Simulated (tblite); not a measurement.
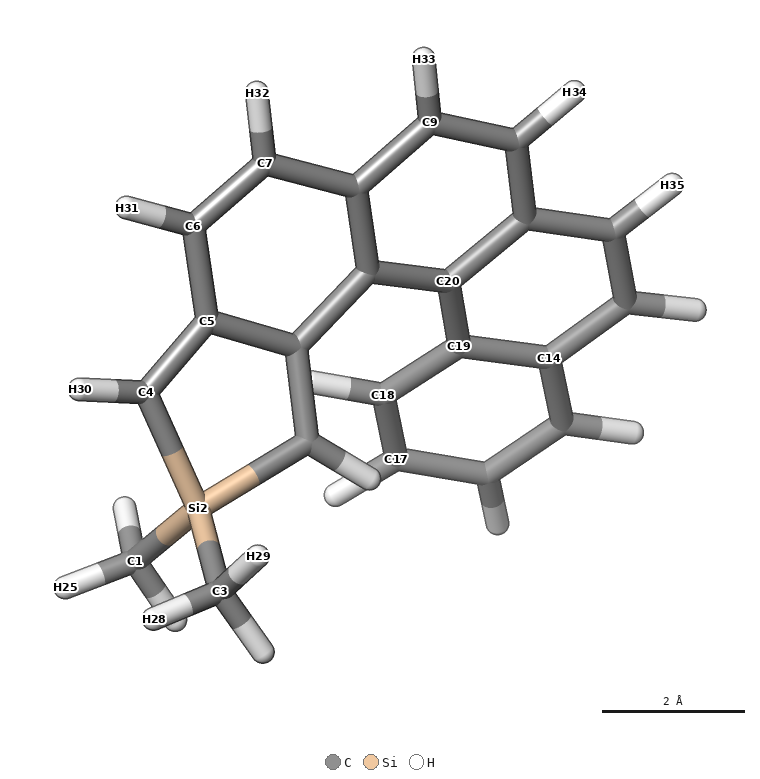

The input geometry (stick view, seen at a tilt; atoms are numbered from 1 in the order of the input). Bond lengths as drawn: C–C 1.34 to 1.50 Å, C–H 1.07 to 1.10 Å and C–Si 1.84 to 1.88 Å.

**Run report: C₂₂H₁₈Si, geometry relaxation (part 1 of 2)**

System: C₂₂H₁₈Si, SMILES C[Si]1(C)C=c2ccc3ccc4ccc5ccccc5c4c3c2=C1.
Method: GFN2-xTB geometry optimisation, gas phase (tblite 0.8.0).

Input:
```
{"job": {"kind": "relax", "xc": "GFN2-xTB", "basis": "xTB"}, "charge": 0, "multiplicity": 1}
C      3.773700     1.568100    -0.967400
Si     3.269800     0.103300     0.024500
C      4.304900    -0.199100     1.532800
C      3.031300    -1.438300    -1.016100
C      1.736200    -1.813700    -1.016600
C      1.269200    -3.065600    -1.566200
C      0.014000    -3.459300    -1.321400
C     -0.946200    -2.597700    -0.588100
C     -2.180700    -3.144300    -0.246100
C     -3.124800    -2.354200     0.407400
C     -2.911700    -0.982300     0.592000
C     -3.918700    -0.248200     1.226300
C     -3.820400     1.132100     1.375100
C     -2.755000     1.822900     0.788800
C     -2.755400     3.233900     0.841100
C     -1.782600     3.968500     0.182100
C     -0.820200     3.308000    -0.569200
C     -0.811800     1.904500    -0.605900
C     -1.728500     1.110800     0.126400
C     -1.716500    -0.348200     0.145400
C     -0.664000    -1.235300    -0.273800
C      0.799000    -0.905600    -0.315000
C      1.430500     0.066500     0.393900
H      3.118000     1.694900    -1.841100
H      4.798100     1.477400    -1.325800
H      3.703800     2.487300    -0.370700
H      4.260800     0.660100     2.213900
H      5.348600    -0.359300     1.269000
H      3.958400    -1.076900     2.083100
H      3.871000    -1.979200    -1.423500
H      1.966800    -3.700000    -2.107600
H     -0.337200    -4.420200    -1.682500
H     -2.412900    -4.185700    -0.446200
H     -4.052700    -2.818300     0.726000
H     -4.802000    -0.740400     1.613000
H     -4.618000     1.665200     1.875300
H     -3.533800     3.763400     1.375700
H     -1.797000     5.055900     0.208200
H     -0.082200     3.863000    -1.138100
H     -0.082600     1.440400    -1.254400
H      0.990700     0.767100     1.078900
```

The first line tells a small driver script what to run in tblite; the rest is the geometry in Å.

Run on 1 CPU thread, shared host.

Run as:
```bash
OMP_NUM_THREADS=1 python <driver script> task.json out
```

Log:
```
step      E/eV     max force
  0   -1576.55701    2.425
  1   -1576.74912    1.444
  2   -1576.80045    0.517
  3   -1576.83457    0.513
  4   -1576.90155    0.658
  5   -1576.93292    0.358
  6   -1576.95809    0.240
  7   -1576.97071    0.246
  8   -1576.97892    0.160
  9   -1576.98322    0.120
 10   -1576.98667    0.105
 11   -1576.98953    0.103
 12   -1576.99197    0.093
 13   -1576.99442    0.095
 14   -1576.99734    0.103
 15   -1577.00049    0.126
 16   -1577.00326    0.104
 17   -1577.00545    0.100
 18   -1577.00739    0.074
 19   -1577.00937    0.074
 20   -1577.01141    0.102
 21   -1577.01341    0.087
 22   -1577.01529    0.090
 23   -1577.01704    0.078
 24   -1577.01876    0.074
 25   -1577.02057    0.082
 26   -1577.02255    0.084
 27   -1577.02457    0.085
 28   -1577.02638    0.075
 29   -1577.02802    0.089
 30   -1577.02969    0.092
 31   -1577.03143    0.100
 32   -1577.03296    0.088
 33   -1577.03409    0.063
 34   -1577.03505    0.063
 35   -1577.03612    0.074
 36   -1577.03732    0.071
 37   -1577.03839    0.050
 38   -1577.03914    0.043
 39   -1577.03967    0.049
 40   -1577.04014    0.043
 41   -1577.04057    0.036
 42   -1577.04097    0.036
 43   -1577.04139    0.041
 44   -1577.04193    0.049
 45   -1577.04261    0.053
 46   -1577.04331    0.062
 47   -1577.04393    0.062
 48   -1577.04450    0.051
 49   -1577.04509    0.052
 50   -1577.04574    0.053
 51   -1577.04640    0.049
 52   -1577.04703    0.048
 53   -1577.04762    0.047
 54   -1577.04815    0.049
 55   -1577.04862    0.047
 56   -1577.04904    0.043
 57   -1577.04944    0.038
 58   -1577.04982    0.045
 59   -1577.05013    0.037
 60   -1577.05037    0.025
 61   -1577.05057    0.025
 62   -1577.05079    0.026
 63   -1577.05101    0.028
 64   -1577.05121    0.025
 65   -1577.05139    0.023
 66   -1577.05157    0.027
 67   -1577.05177    0.025
 68   -1577.05198    0.025
 69   -1577.05217    0.023
 70   -1577.05234    0.022
 71   -1577.05249    0.024
 72   -1577.05260    0.023
 73   -1577.05269    0.017
```

Trajectory as extended XYZ (Å, eV, eV/Å), 12 of the 24 frames kept, from step=0 to step=73:
```
41
Properties=species:S:1:pos:R:3:forces:R:3 step=0 energy=-1576.55701
C     3.7737    1.5681   -0.9674    0.1760   1.4800  -0.8200
Si    3.2698    0.1033    0.0245   -0.9840  -1.0620  -0.0790
C     4.3049   -0.1991    1.5328    0.6070  -0.0260   1.0720
C     3.0313   -1.4383   -1.0161    0.4780   0.2260   0.1490
C     1.7362   -1.8137   -1.0166    0.1110  -0.3180  -0.3160
C     1.2692   -3.0656   -1.5662    0.0210   0.2660   0.1090
C     0.0140   -3.4593   -1.3214   -0.6480   0.6470   0.6120
C    -0.9462   -2.5977   -0.5881    0.6340   0.0520  -0.4480
C    -2.1807   -3.1443   -0.2461   -1.0750   0.5640   0.5130
C    -3.1248   -2.3542    0.4074    0.7580  -1.0600  -0.5980
C    -2.9117   -0.9823    0.5920    0.2850  -0.3120  -0.2620
C    -3.9187   -0.2482    1.2263   -0.5640   2.2900   0.5640
C    -3.8204    1.1321    1.3751   -0.7780  -2.1360   0.1200
C    -2.7550    1.8229    0.7888    0.1190   0.6490   0.1320
C    -2.7554    3.2339    0.8411    0.6480   0.3000  -0.4910
C    -1.7826    3.9685    0.1821   -0.4890  -0.0170   0.2990
C    -0.8202    3.3080   -0.5692   -0.0170  -1.3910  -0.0770
C    -0.8118    1.9045   -0.6059    0.0530   0.7180   0.0460
C    -1.7285    1.1108    0.1264    0.8210   0.0460  -0.4370
C    -1.7165   -0.3482    0.1454    0.3220  -0.3330  -0.1370
C    -0.6640   -1.2353   -0.2738    0.9740  -0.0720  -0.2510
C     0.7990   -0.9056   -0.3150   -0.7940   0.2900   0.4120
C     1.4305    0.0665    0.3939   -0.2270  -0.1410  -0.1330
H     3.1180    1.6949   -1.8411    0.3040  -0.0010   0.3000
H     4.7981    1.4774   -1.3258   -0.1170   0.0800   0.0170
H     3.7038    2.4873   -0.3707    0.0830  -0.2540  -0.2550
H     4.2608    0.6601    2.2139    0.0660  -0.2940  -0.1730
H     5.3486   -0.3593    1.2690   -0.0630   0.0160   0.0910
H     3.9584   -1.0769    2.0831    0.1050   0.1870  -0.0890
H     3.8710   -1.9792   -1.4235   -0.4150  -0.3390  -0.2040
H     1.9668   -3.7000   -2.1076   -0.1140   0.2380   0.0710
H    -0.3372   -4.4202   -1.6825   -0.1230   0.1680   0.1850
H    -2.4129   -4.1857   -0.4462    0.1450   0.1810  -0.0360
H    -4.0527   -2.8183    0.7260    0.1270   0.2190   0.0620
H    -4.8020   -0.7404    1.6130    0.1340  -0.1150  -0.0920
H    -4.6180    1.6652    1.8753    0.1420   0.0440   0.0060
H    -3.5338    3.7634    1.3757    0.0000  -0.2170  -0.0120
H    -1.7970    5.0559    0.2082   -0.0020  -0.2400   0.0700
H    -0.0822    3.8630   -1.1381   -0.1470  -0.1280   0.0780
H    -0.0826    1.4404   -1.2544    0.0000  -0.1570   0.1620
H     0.9907    0.7671    1.0789   -0.5570  -0.0510  -0.1590
41
Properties=species:S:1:pos:R:3:forces:R:3 step=2 energy=-1576.80045
C     3.7768    1.5948   -0.9822    0.0030  -0.0430   0.0350
Si    3.2524    0.0854    0.0236    0.0190   0.1290   0.0820
C     4.3167   -0.2000    1.5531    0.0420  -0.0330   0.0180
C     3.0388   -1.4365   -1.0141   -0.0060  -0.1420  -0.0430
C     1.7397   -1.8169   -1.0220   -0.0220   0.1380   0.0220
C     1.2663   -3.0600   -1.5631   -0.1580   0.1250   0.0850
C     0.0025   -3.4460   -1.3090   -0.0250   0.1180   0.1100
C    -0.9382   -2.5944   -0.5957   -0.1370   0.1300  -0.0340
C    -2.1916   -3.1378   -0.2429    0.1130   0.1430  -0.1210
C    -3.1174   -2.3682    0.4009    0.0920   0.0960  -0.0170
C    -2.9072   -0.9851    0.5876   -0.0290   0.0240  -0.0200
C    -3.9295   -0.2270    1.2329    0.1500   0.1380  -0.1310
C    -3.8331    1.1141    1.3787    0.1200  -0.1240  -0.1200
C    -2.7510    1.8283    0.7910    0.0670  -0.0890   0.0560
C    -2.7476    3.2389    0.8344    0.0490  -0.1000  -0.0670
C    -1.7858    3.9675    0.1830    0.0530  -0.1090  -0.0760
C    -0.8228    3.2881   -0.5693   -0.0180  -0.0100  -0.0290
C    -0.8070    1.9114   -0.6075    0.0910  -0.1790  -0.0020
C    -1.7154    1.1136    0.1209    0.0850  -0.1390   0.0560
C    -1.7096   -0.3569    0.1423    0.1850  -0.0490  -0.0750
C    -0.6440   -1.2388   -0.2800    0.0140  -0.0440  -0.0750
C     0.7851   -0.9022   -0.3085    0.1430  -0.1060  -0.0700
C     1.4222    0.0653    0.3929   -0.2840   0.0300   0.0370
H     3.1237    1.6963   -1.8372    0.0130   0.1500  -0.1530
H     4.7966    1.4799   -1.3262    0.0530   0.1060  -0.0630
H     3.7058    2.4848   -0.3754    0.0480   0.2080  -0.0170
H     4.2627    0.6551    2.2120    0.0690   0.0450   0.1360
H     5.3487   -0.3591    1.2714    0.1230  -0.0100   0.0780
H     3.9610   -1.0739    2.0828    0.0700  -0.0530   0.1440
H     3.8610   -1.9889   -1.4294   -0.2380  -0.3430  -0.2170
H     1.9633   -3.6938   -2.1057   -0.1620   0.1880   0.0640
H    -0.3404   -4.4138   -1.6764   -0.0990   0.2930   0.2550
H    -2.4090   -4.1799   -0.4468    0.1190   0.1040  -0.0470
H    -4.0485   -2.8126    0.7272    0.0360   0.1030   0.0700
H    -4.7977   -0.7424    1.6106   -0.0290  -0.1470  -0.0070
H    -4.6137    1.6651    1.8752   -0.0340   0.1090   0.1040
H    -3.5325    3.7569    1.3744    0.0330  -0.1750  -0.0350
H    -1.7969    5.0501    0.2099    0.0350  -0.1080   0.0310
H    -0.0877    3.8578   -1.1350   -0.1860  -0.2000   0.1000
H    -0.0828    1.4369   -1.2496    0.1060  -0.1480   0.0640
H     0.9759    0.7653    1.0741   -0.5010  -0.0270  -0.1270
41
Properties=species:S:1:pos:R:3:forces:R:3 step=4 energy=-1576.90155
C     3.7779    1.6048   -0.9859   -0.0490  -0.0690   0.0880
Si    3.2445    0.0881    0.0309    0.0380   0.1060   0.0520
C     4.3259   -0.2027    1.5648   -0.0950   0.0480  -0.1200
C     3.0417   -1.4464   -1.0155    0.0260   0.1280   0.0820
C     1.7393   -1.8067   -1.0230   -0.0660  -0.0310   0.0140
C     1.2516   -3.0443   -1.5540    0.1100   0.1060  -0.0480
C    -0.0058   -3.4274   -1.2924    0.0850   0.0120  -0.0690
C    -0.9457   -2.5803   -0.6029    0.0810   0.0250  -0.0020
C    -2.1854   -3.1260   -0.2549   -0.3990   0.1490   0.1580
C    -3.1117   -2.3619    0.3999    0.1200  -0.0150  -0.1150
C    -2.9025   -0.9818    0.5814    0.1580   0.0130  -0.0760
C    -3.9273   -0.2301    1.2233    0.0870   0.5790   0.0400
C    -3.8311    1.1198    1.3748    0.0170  -0.6570  -0.0420
C    -2.7395    1.8192    0.7950    0.0630  -0.0080  -0.0690
C    -2.7425    3.2291    0.8274    0.1150  -0.1570  -0.0200
C    -1.7806    3.9575    0.1752   -0.2420  -0.1300   0.1730
C    -0.8277    3.2740   -0.5704    0.0380  -0.2690  -0.0230
C    -0.7966    1.8975   -0.6078   -0.0850  -0.0950   0.1230
C    -1.7020    1.1041    0.1247    0.0340  -0.2100   0.0390
C    -1.6933   -0.3668    0.1357   -0.1470   0.2540   0.1010
C    -0.6329   -1.2425   -0.2899   -0.2400   0.2810   0.0770
C     0.7894   -0.9100   -0.3121    0.0060   0.1380  -0.0120
C     1.3958    0.0682    0.3956    0.2920   0.0500  -0.0320
H     3.1287    1.7118   -1.8489    0.0680   0.1090  -0.0090
H     4.8004    1.4917   -1.3323   -0.0410   0.0710  -0.0010
H     3.7117    2.5026   -0.3807    0.0350   0.0430  -0.0940
H     4.2708    0.6560    2.2239    0.0780  -0.0390   0.0730
H     5.3602   -0.3599    1.2805    0.0130   0.0010   0.0800
H     3.9696   -1.0772    2.0967    0.0960   0.0000   0.1020
H     3.8330   -2.0277   -1.4539   -0.1640  -0.1850  -0.1130
H     1.9456   -3.6726   -2.0986   -0.0940   0.0450   0.0010
H    -0.3527   -4.3844   -1.6490   -0.1590  -0.0920   0.0910
H    -2.3953   -4.1659   -0.4518    0.0680  -0.0480  -0.0930
H    -4.0411   -2.7994    0.7341    0.0080   0.0200   0.0610
H    -4.7929   -0.7539    1.6062    0.0590  -0.0530  -0.0770
H    -4.6097    1.6716    1.8819    0.0690   0.0340   0.0030
H    -3.5281    3.7364    1.3699   -0.0280  -0.0780  -0.0020
H    -1.7933    5.0366    0.2137    0.0590  -0.0080  -0.0280
H    -0.1052    3.8380   -1.1265    0.2140   0.0810  -0.2160
H    -0.0718    1.4203   -1.2414    0.1700  -0.1370  -0.0190
H     0.9183    0.7621    1.0595   -0.3980  -0.0130  -0.0780
41
Properties=species:S:1:pos:R:3:forces:R:3 step=6 energy=-1576.95809
C     3.7767    1.6110   -0.9858   -0.0090   0.0310   0.0070
Si    3.2411    0.0949    0.0385    0.0780   0.0170  -0.0220
C     4.3295   -0.2028    1.5699   -0.0290   0.0300  -0.0020
C     3.0449   -1.4490   -1.0133   -0.0200   0.1100   0.0480
C     1.7380   -1.7977   -1.0221   -0.0140   0.0670   0.0580
C     1.2449   -3.0276   -1.5500    0.0090  -0.0090  -0.0730
C    -0.0094   -3.4127   -1.2830    0.0150  -0.0170  -0.0990
C    -0.9506   -2.5662   -0.6065    0.0380   0.0450   0.0690
C    -2.1922   -3.1136   -0.2613   -0.0640  -0.0340   0.0180
C    -3.1082   -2.3538    0.3971   -0.1080   0.0300  -0.0040
C    -2.8943   -0.9761    0.5748   -0.0540   0.0140   0.0430
C    -3.9229   -0.2247    1.2159   -0.0130  -0.0910   0.0480
C    -3.8275    1.1119    1.3724    0.0350  -0.0120   0.0790
C    -2.7288    1.8072    0.7951   -0.0660  -0.0750  -0.0230
C    -2.7374    3.2126    0.8245    0.0050  -0.0370   0.0780
C    -1.7828    3.9441    0.1739    0.0170  -0.1510   0.0190
C    -0.8294    3.2536   -0.5723    0.1030   0.0220  -0.0350
C    -0.7891    1.8797   -0.6045    0.0580  -0.0380  -0.0080
C    -1.6918    1.0911    0.1308   -0.0510   0.0950   0.0230
C    -1.6885   -0.3644    0.1360   -0.1400   0.0880   0.0990
C    -0.6334   -1.2328   -0.2946   -0.0710   0.1530   0.0590
C     0.7915   -0.9066   -0.3145   -0.0800   0.2240   0.0280
C     1.3873    0.0749    0.3979    0.1690   0.1130   0.0340
H     3.1368    1.7294   -1.8574    0.0540   0.0380   0.0790
H     4.8004    1.5043   -1.3365   -0.0710   0.0090   0.0490
H     3.7180    2.5181   -0.3900    0.0050  -0.0360  -0.0700
H     4.2813    0.6538    2.2364    0.0510  -0.0700   0.0050
H     5.3686   -0.3603    1.2919   -0.0870   0.0180   0.0390
H     3.9819   -1.0786    2.1122    0.0800   0.0690   0.0080
H     3.8008   -2.0660   -1.4776   -0.1370   0.0500   0.0460
H     1.9283   -3.6550   -2.0944    0.0830  -0.1140  -0.1180
H    -0.3704   -4.3671   -1.6229   -0.0840  -0.2060  -0.0040
H    -2.3815   -4.1569   -0.4605   -0.0160  -0.0440  -0.0690
H    -4.0343   -2.7874    0.7426   -0.0310   0.0010   0.0520
H    -4.7833   -0.7639    1.5973    0.0960   0.0250  -0.1030
H    -4.6001    1.6760    1.8854    0.1490  -0.0690  -0.0770
H    -3.5257    3.7153    1.3659   -0.0550  -0.0530   0.0230
H    -1.7875    5.0241    0.2150    0.0360  -0.0550  -0.0490
H    -0.1089    3.8250   -1.1306    0.1510   0.0020  -0.1690
H    -0.0559    1.4010   -1.2341    0.0530  -0.0600   0.0430
H     0.8540    0.7567    1.0416   -0.0860  -0.0800  -0.1290
41
Properties=species:S:1:pos:R:3:forces:R:3 step=8 energy=-1576.97892
C     3.7758    1.6133   -0.9846    0.0180   0.0420  -0.0100
Si    3.2452    0.0992    0.0400    0.0250   0.0020  -0.0070
C     4.3287   -0.2012    1.5707    0.0280   0.0090   0.0530
C     3.0437   -1.4442   -1.0102   -0.1050   0.0240   0.0060
C     1.7355   -1.7910   -1.0187   -0.0650   0.0380  -0.0080
C     1.2451   -3.0229   -1.5535   -0.1160  -0.0490  -0.0170
C    -0.0113   -3.4104   -1.2857    0.0100   0.0240  -0.0370
C    -0.9511   -2.5594   -0.6036    0.0020   0.0160   0.0150
C    -2.1967   -3.1104   -0.2623    0.1120  -0.0310  -0.0370
C    -3.1121   -2.3502    0.3954   -0.0680  -0.0390   0.0040
C    -2.8952   -0.9740    0.5754   -0.0650  -0.0490   0.0340
C    -3.9208   -0.2259    1.2159   -0.0190  -0.1550   0.0330
C    -3.8232    1.1064    1.3751    0.0460   0.1080   0.0490
C    -2.7293    1.8010    0.7944   -0.0130   0.0030   0.0240
C    -2.7361    3.2041    0.8283    0.0290   0.0920   0.0080
C    -1.7818    3.9337    0.1742    0.1170  -0.0840  -0.0530
C    -0.8231    3.2471   -0.5755    0.0740   0.1110  -0.0230
C    -0.7838    1.8735   -0.6036    0.0850  -0.0080  -0.0420
C    -1.6912    1.0914    0.1337   -0.0110   0.0990  -0.0290
C    -1.6939   -0.3586    0.1412    0.0190  -0.0410   0.0010
C    -0.6381   -1.2218   -0.2927    0.0640  -0.0350   0.0160
C     0.7895   -0.8934   -0.3142   -0.0280   0.0300  -0.0290
C     1.3929    0.0826    0.3998   -0.0550   0.0540  -0.0040
H     3.1416    1.7372   -1.8564   -0.0230   0.0070   0.0130
H     4.7972    1.5087   -1.3352    0.0230  -0.0190   0.0250
H     3.7201    2.5220   -0.3962   -0.0100   0.0330   0.0220
H     4.2875    0.6500    2.2412    0.0170   0.0140   0.0270
H     5.3669   -0.3593    1.2974   -0.0120   0.0130  -0.0180
H     3.9900   -1.0756    2.1178    0.0140   0.0160   0.0010
H     3.7831   -2.0749   -1.4823   -0.0640   0.0930   0.0710
H     1.9269   -3.6552   -2.0993    0.0500  -0.0320  -0.0660
H    -0.3802   -4.3718   -1.6144    0.0140  -0.0280   0.0160
H    -2.3783   -4.1565   -0.4673   -0.0340   0.0450  -0.0330
H    -4.0348   -2.7838    0.7485   -0.0580  -0.0040   0.0350
H    -4.7767   -0.7667    1.5894   -0.0640  -0.0430  -0.0150
H    -4.5898    1.6744    1.8831    0.0280  -0.0150   0.0080
H    -3.5280    3.7056    1.3661   -0.0260  -0.0350   0.0230
H    -1.7835    5.0156    0.2125    0.0150  -0.1080  -0.0370
H    -0.1019    3.8206   -1.1412    0.0130  -0.0820  -0.0470
H    -0.0475    1.3910   -1.2295   -0.0050  -0.0390   0.0690
H     0.8290    0.7513    1.0292    0.0360   0.0230  -0.0440
```

Timing: the GFN2-xTB geometry optimisation behind this (41 atoms in its input) took 2.4 s of wall time on one thread of Arm Neoverse V1, with a peak memory of 0.18 GiB. The machine was shared, so the time is rough.
